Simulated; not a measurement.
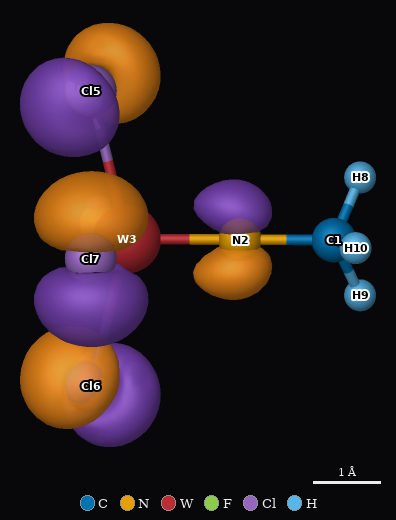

CH3Cl3FNW (SMILES C[N]=[W]([F])([Cl])([Cl])[Cl]). One frontier orbital at ±0.15 Å⁻³ᐟ² (orange and purple are the two phases), seen at a tilt.

Geometry: PBE0-D4/def2-TZVP; core potentials replace the inner electrons of W.

The calculation used an electronic-structure code, RKS PBE0-D4/def2-TZVPP.

Input

```
crystal:
  periodic: [false, false, false]
  atoms:
    - {symbol: C, position_ang: [0.339754, -1.762168, -0.019054]}
    - {symbol: N, position_ang: [0.041064, -0.383160, -0.000706]}
    - {symbol: W, position_ang: [-0.293471, 1.282232, 0.019431]}
    - {symbol: F, position_ang: [-2.155523, 1.387740, 0.177991]}
    - {symbol: Cl, position_ang: [-0.644063, 1.790582, -2.199804]}
    - {symbol: Cl, position_ang: [-0.262915, 1.812485, 2.260860]}
    - {symbol: Cl, position_ang: [1.808380, 2.192432, -0.164984]}
    - {symbol: H, position_ang: [-0.173870, -2.240240, -0.857730]}
    - {symbol: H, position_ang: [0.005488, -2.224695, 0.913758]}
    - {symbol: H, position_ang: [1.418255, -1.906406, -0.126863]}
basis:
  gaussian: {orbitals: def2-TZVPP}
hamiltonian: {xc: pbe0, dispersion: d4}
output: {orbitals: {seedname: orbitals}}
```

Command:

```sh
dft run in.yaml --threads 2 --pin off --events-out ev --progress --plain --max-ram 32768MiB --backend cuda --devices 0, --max-vram 18GiB
```

**Which orbital is it: HOMO or LUMO?**

The HOMO, at −8.62 eV. Its weight (Hirshfeld) is mainly on Cl7 (about 35 %), Cl5 (about 25 %), Cl6 (about 25 %) and N2 (about 10 %); largely a combination of lone pairs on Cl7, Cl5, Cl6 and N2.

The PBE0-D4/def2-TZVPP single point behind this (10 atoms in its input) needed 4.3 s on one NVIDIA H100 GPU, with 2 threads of AMD EPYC 7R13. The host and GPU were shared, and the program was a development build.
